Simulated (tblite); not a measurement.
## Geometry relaxation of C4H10OSi2

- system: C4H10OSi2
- method: GFN2-xTB geometry optimisation, gas phase (tblite 0.8.0)

It belongs to a series of runs on one base structure; here: Se replaced by O.

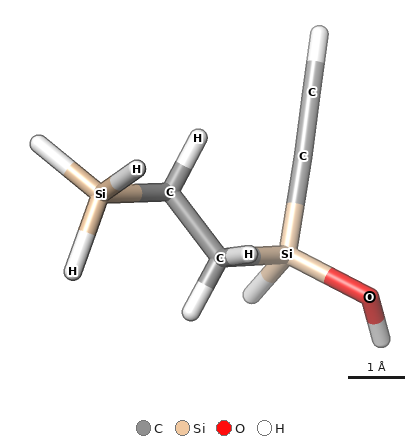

*The structure as given in the input (stick view, seen at a tilt).*

Bond lengths as drawn: C–C 1.20 to 1.49 Å, C–H 1.06 to 1.12 Å, C–Si 1.83 to 1.89 Å, H–O 1.01 Å, H–Si 1.44 to 1.48 Å and O–Si 1.72 Å.

Summary

| quantity | value |
| --- | --- |
| outcome | converged |
| total energy | −575.4296 eV |
| hardware | 1 CPU thread, shared host |
| wall time | 1.1 s |
| peak memory | 0.18 GiB |

The input
```
{"job": {"kind": "relax", "xc": "GFN2-xTB", "basis": "xTB"}, "charge": 0, "multiplicity": 1}
C     -2.274700     2.236700     0.404600
C     -2.019100     1.067300     0.423400
Si    -1.590800    -0.710400     0.492300
O     -2.551600    -1.611700    -0.618400
C      0.207300    -0.879100     0.068800
C      0.906900     0.363500     0.517000
Si     2.741900     0.218100     0.095700
H     -2.500100     3.274400     0.372100
H     -1.738900    -1.253300     1.855800
H     -3.114600    -2.282600    -0.107700
H      0.604200    -1.802800     0.504400
H      0.361700    -0.960300    -1.033200
H      0.569800     1.282000     0.009100
H      0.827600     0.492100     1.599300
H      3.163600    -1.130900     0.496000
H      2.925200     0.486800    -1.312100
H      3.474600     1.222400     0.872400
```

The first line tells a small driver script what to run in tblite; the rest is the geometry in Å.

Run as:
```bash
OMP_NUM_THREADS=1 python <driver script> task.json out
```

The program's output
```
step      E/eV     max force
  0    -574.92747    2.735
  1    -575.15663    1.169
  2    -575.15938    3.583
  3    -575.22294    1.009
  4    -575.24357    0.531
  5    -575.26717    0.274
  6    -575.29028    0.276
  7    -575.29673    0.228
  8    -575.30985    0.239
  9    -575.31884    0.235
 10    -575.32673    0.228
 11    -575.33166    0.158
 12    -575.33569    0.156
 13    -575.33917    0.151
 14    -575.34295    0.137
 15    -575.34674    0.139
 16    -575.35079    0.155
 17    -575.35546    0.167
 18    -575.36010    0.181
 19    -575.36365    0.137
 20    -575.36659    0.161
 21    -575.36990    0.166
 22    -575.37425    0.212
 23    -575.37925    0.248
 24    -575.38038    0.583
 25    -575.38544    0.101
 26    -575.38685    0.101
 27    -575.38964    0.110
 28    -575.39104    0.103
 29    -575.39340    0.098
 30    -575.39507    0.160
 31    -575.39691    0.154
 32    -575.40013    0.142
 33    -575.40388    0.109
 34    -575.40738    0.094
 35    -575.40851    0.081
 36    -575.41001    0.121
 37    -575.41126    0.124
 38    -575.41274    0.122
 39    -575.41391    0.091
 40    -575.41456    0.163
 41    -575.41518    0.125
 42    -575.41572    0.066
 43    -575.41705    0.091
 44    -575.41755    0.094
 45    -575.41826    0.070
 46    -575.41889    0.055
 47    -575.41981    0.057
 48    -575.42052    0.057
 49    -575.42089    0.066
 50    -575.42111    0.059
 51    -575.42138    0.055
 52    -575.42178    0.053
 53    -575.42238    0.072
 54    -575.42308    0.079
 55    -575.42370    0.060
 56    -575.42413    0.046
 57    -575.42444    0.045
 58    -575.42468    0.047
 59    -575.42494    0.040
 60    -575.42524    0.048
 61    -575.42558    0.044
 62    -575.42583    0.039
 63    -575.42595    0.026
 64    -575.42602    0.023
 65    -575.42615    0.028
 66    -575.42635    0.041
 67    -575.42659    0.038
 68    -575.42677    0.033
 69    -575.42690    0.033
 70    -575.42706    0.034
 71    -575.42733    0.054
 72    -575.42771    0.062
 73    -575.42811    0.043
 74    -575.42838    0.035
 75    -575.42853    0.027
 76    -575.42864    0.031
 77    -575.42876    0.028
 78    -575.42884    0.019
 79    -575.42890    0.020
 80    -575.42896    0.019
 81    -575.42905    0.024
 82    -575.42913    0.023
 83    -575.42920    0.020
 84    -575.42925    0.017
 85    -575.42930    0.017
 86    -575.42937    0.027
 87    -575.42945    0.028
 88    -575.42951    0.025
 89    -575.42954    0.016
 90    -575.42955    0.009
```

Trajectory as extended XYZ (Å, eV, eV/Å), 6 of the 91 frames kept, from step=0 to step=90
```
17
Properties=species:S:1:pos:R:3:forces:R:3 step=0 energy=-574.92747
C    -2.2747    2.2367    0.4046   -0.2190   0.8680  -0.0450
C    -2.0191    1.0673    0.4234   -0.2260  -0.0530   0.0090
Si   -1.5908   -0.7104    0.4923   -1.5100  -1.4940  -0.8470
O    -2.5516   -1.6117   -0.6184   -0.3280  -0.6330   2.6400
C     0.2073   -0.8791    0.0688   -0.1200  -0.4130  -1.4750
C     0.9069    0.3635    0.5170    1.4180   0.6330   0.3260
Si    2.7419    0.2181    0.0957    0.3930  -0.0050   0.4990
H    -2.5001    3.2744    0.3721    0.0870  -0.3470   0.0140
H    -1.7389   -1.2533    1.8558   -0.2390   0.1100  -0.0470
H    -3.1146   -2.2826   -0.1077    1.1040   1.4540  -1.4130
H     0.6042   -1.8028    0.5044    0.2090   0.3420  -0.0110
H     0.3617   -0.9603   -1.0332   -0.1680  -0.1510   0.6000
H     0.5698    1.2820    0.0091   -0.4000  -0.4850   0.3770
H     0.8276    0.4921    1.5993   -0.3140   0.1690  -0.1090
H     3.1636   -1.1309    0.4960    0.1160   0.0860  -0.1160
H     2.9252    0.4868   -1.3121    0.1090  -0.0580  -0.3700
H     3.4746    1.2224    0.8724    0.0890  -0.0220  -0.0330
17
Properties=species:S:1:pos:R:3:forces:R:3 step=18 energy=-575.36010
C    -2.3389    2.2079    0.3976    0.0150  -0.0210  -0.0180
C    -2.1572    1.0209    0.4366   -0.0340   0.0350  -0.0370
Si   -1.6579   -0.7599    0.5342    0.0530   0.0140   0.1730
O    -2.4927   -1.6883   -0.5123    0.0500  -0.0950   0.0360
C     0.1743   -0.8488    0.0369   -0.0210  -0.0550   0.0240
C     0.9813    0.3547    0.5226    0.0000   0.0150  -0.0300
Si    2.8315    0.2407    0.1066    0.1500  -0.0430  -0.0120
H    -2.5049    3.2436    0.3546   -0.0700   0.0990  -0.0020
H    -1.8874   -1.1703    1.9307    0.0040  -0.0480  -0.0780
H    -3.2407   -2.2129   -0.2450   -0.0370   0.0860  -0.0280
H     0.6211   -1.7539    0.4464    0.0070  -0.1140   0.0170
H     0.2484   -0.9391   -1.0466    0.0600   0.0550  -0.0600
H     0.5589    1.2548    0.0794   -0.0200   0.1220  -0.0420
H     0.8413    0.4690    1.5991    0.0400  -0.0530   0.0370
H     3.3524   -1.0806    0.4768   -0.0480  -0.0130   0.0020
H     3.0567    0.4356   -1.3312   -0.0580  -0.0040   0.0490
H     3.6068    1.2387    0.8531   -0.0900   0.0210  -0.0300
17
Properties=species:S:1:pos:R:3:forces:R:3 step=36 energy=-575.41001
C    -2.4243    2.1739    0.3656    0.0310   0.0170  -0.0120
C    -2.1740    0.9994    0.4199   -0.0210  -0.0020  -0.0130
Si   -1.6153   -0.7652    0.5796   -0.0450   0.0140   0.0200
O    -2.3953   -1.7882   -0.4196   -0.1210   0.0060   0.0040
C     0.1980   -0.8512    0.0345   -0.0400  -0.0080  -0.0180
C     1.0122    0.3333    0.5506   -0.0010  -0.0080   0.0180
Si    2.8512    0.2221    0.0972    0.0420  -0.0090   0.0030
H    -2.6374    3.2033    0.3094   -0.0530  -0.0140  -0.0110
H    -1.8399   -1.1338    1.9834    0.0180  -0.0290   0.0060
H    -3.3380   -1.9311   -0.3694    0.0990   0.0340  -0.0010
H     0.6450   -1.7808    0.3923    0.0060   0.0130  -0.0170
H     0.2473   -0.8837   -1.0541    0.0390  -0.0080  -0.0370
H     0.5932    1.2628    0.1599   -0.0420  -0.0230  -0.0190
H     0.8924    0.3911    1.6337    0.0640   0.0050   0.0540
H     3.3741   -1.0878    0.4961    0.0150   0.0030   0.0230
H     3.0338    0.3670   -1.3515   -0.0210   0.0200   0.0450
H     3.5700    1.2808    0.8119    0.0290  -0.0110  -0.0450
17
Properties=species:S:1:pos:R:3:forces:R:3 step=54 energy=-575.42308
C    -2.5100    2.1494    0.3258    0.0160   0.0110  -0.0090
C    -2.1847    0.9964    0.4235   -0.0250   0.0280   0.0020
Si   -1.6008   -0.7578    0.5938    0.0120  -0.0040  -0.0100
O    -2.4253   -1.7570   -0.3953   -0.0380   0.0120  -0.0190
C     0.2089   -0.8500    0.0320    0.0340   0.0160   0.0030
C     1.0431    0.3040    0.5924    0.0460   0.0050   0.0100
Si    2.8773    0.2099    0.1006    0.0310  -0.0010  -0.0180
H    -2.7915    3.1594    0.2348   -0.0230  -0.0010  -0.0010
H    -1.7906   -1.1486    1.9962   -0.0020   0.0040   0.0130
H    -3.3785   -1.7689   -0.4064    0.0320  -0.0230   0.0060
H     0.6445   -1.7983    0.3530    0.0040   0.0100  -0.0040
H     0.2646   -0.8438   -1.0581   -0.0050   0.0150   0.0070
H     0.6212    1.2532    0.2525   -0.0200  -0.0390   0.0030
H     0.9536    0.3124    1.6811    0.0080  -0.0090   0.0060
H     3.4363   -1.0769    0.5355   -0.0180   0.0500  -0.0190
H     3.0017    0.3244   -1.3580   -0.0050  -0.0180   0.0540
H     3.6231    1.3044    0.7362   -0.0480  -0.0570  -0.0270
17
Properties=species:S:1:pos:R:3:forces:R:3 step=72 energy=-575.42771
C    -2.5699    2.1588    0.3021    0.0190   0.0270  -0.0070
C    -2.1991    1.0211    0.4182   -0.0070  -0.0070   0.0030
Si   -1.5948   -0.7291    0.5925   -0.0390   0.0160  -0.0220
O    -2.4086   -1.7213   -0.4144   -0.0120  -0.0030   0.0190
C     0.2148   -0.8364    0.0342   -0.0110  -0.0040  -0.0060
C     1.0706    0.2809    0.6290    0.0060   0.0240   0.0040
Si    2.8885    0.1940    0.0920    0.0600  -0.0060  -0.0130
H    -2.8869    3.1584    0.1977    0.0010  -0.0480   0.0080
H    -1.7982   -1.1252    1.9926    0.0060   0.0100  -0.0070
H    -3.3591   -1.7847   -0.3907    0.0160  -0.0070  -0.0020
H     0.6323   -1.8038    0.3203   -0.0010   0.0110  -0.0120
H     0.2660   -0.7904   -1.0557    0.0050  -0.0030   0.0200
H     0.6464    1.2442    0.3390   -0.0130   0.0180   0.0020
H     1.0097    0.2439    1.7187   -0.0200  -0.0170   0.0160
H     3.4710   -1.0753    0.5380    0.0030   0.0010   0.0060
H     2.9848    0.2679   -1.3686   -0.0100   0.0110   0.0110
H     3.6256    1.3091    0.6944   -0.0040  -0.0220  -0.0180
17
Properties=species:S:1:pos:R:3:forces:R:3 step=90 energy=-575.42955
C    -2.5952    2.1657    0.2856    0.0050   0.0010  -0.0060
C    -2.2197    1.0287    0.3916   -0.0030  -0.0040   0.0010
Si   -1.5982   -0.7125    0.5813   -0.0030   0.0030   0.0010
O    -2.3960   -1.7363   -0.4055   -0.0010   0.0020   0.0020
C     0.2137   -0.8146    0.0294    0.0020  -0.0020  -0.0020
C     1.0829    0.2753    0.6566    0.0030   0.0020  -0.0010
Si    2.8949    0.1801    0.0927    0.0030   0.0010   0.0000
H    -2.9264    3.1603    0.1885    0.0000  -0.0070  -0.0030
H    -1.7932   -1.0861    1.9884   -0.0030  -0.0020   0.0050
H    -3.3445   -1.8211   -0.3828    0.0050   0.0030   0.0060
H     0.6195   -1.7935    0.2909    0.0040  -0.0050  -0.0070
H     0.2723   -0.7413   -1.0580   -0.0070   0.0020  -0.0030
H     0.6652    1.2520    0.4022    0.0010   0.0030   0.0070
H     1.0271    0.1982    1.7447   -0.0030   0.0020  -0.0010
H     3.4849   -1.0855    0.5391   -0.0060   0.0000  -0.0030
H     2.9546    0.2462   -1.3698    0.0030   0.0020   0.0010
H     3.6512    1.2966    0.6646   -0.0010  -0.0030   0.0040
```

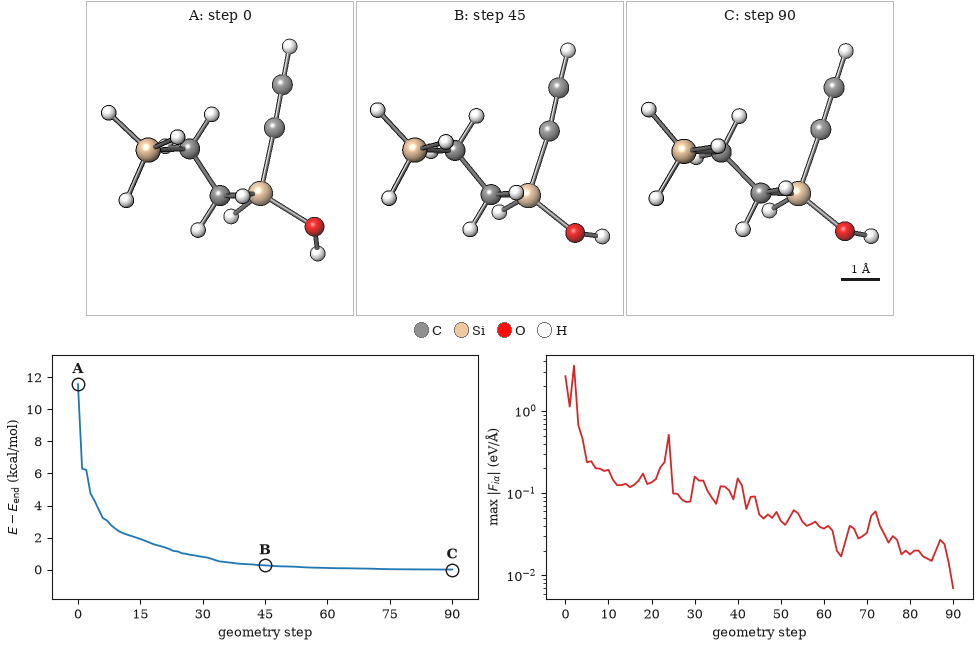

*Frames of the relaxation (ball-and-stick view, seen at a tilt) above the curves, on which the letters mark them (steps are counted from 0).*

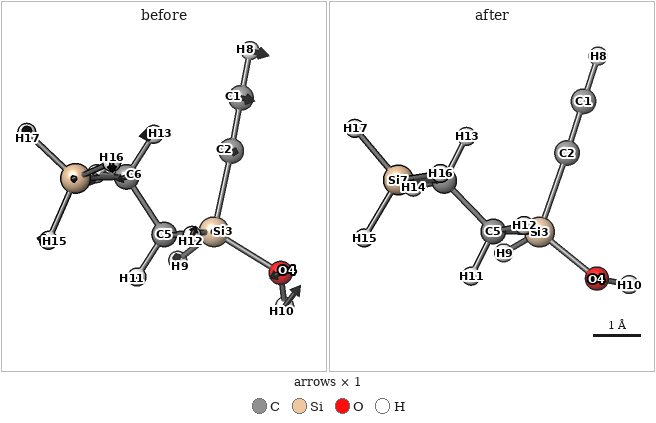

*Before (left) and after (right) the relaxation, at one scale (ball-and-stick view, seen at a tilt). The black arrows give the displacements, at true length.*

The energy falls by 11.6 kcal/mol in 90 geometry steps. The largest force component goes from 2.6 to 0.007 eV/Å. H10 moves most after the best rigid fit: 0.59 Å. Largest moves by element: H 0.59 Å, C 0.34 Å, O 0.29 Å, Si 0.16 Å. Among the contacts that change: Si3–O4 1.723 → 1.630 Å, O4–H10 1.014 → 0.953 Å, Si3–C5 1.855 → 1.897 Å, C5–C6 1.495 → 1.529 Å. Among the angles that change: Si3–O4–H10 109.3° → 121.9°, C5–Si3–H9 106.0° → 113.1°, C5–C6–H13 114.3° → 108.9°. (Atoms are counted from 1 in the order of the input.)

Hardware used: one thread of Arm Neoverse N1. The machine was shared with other jobs.
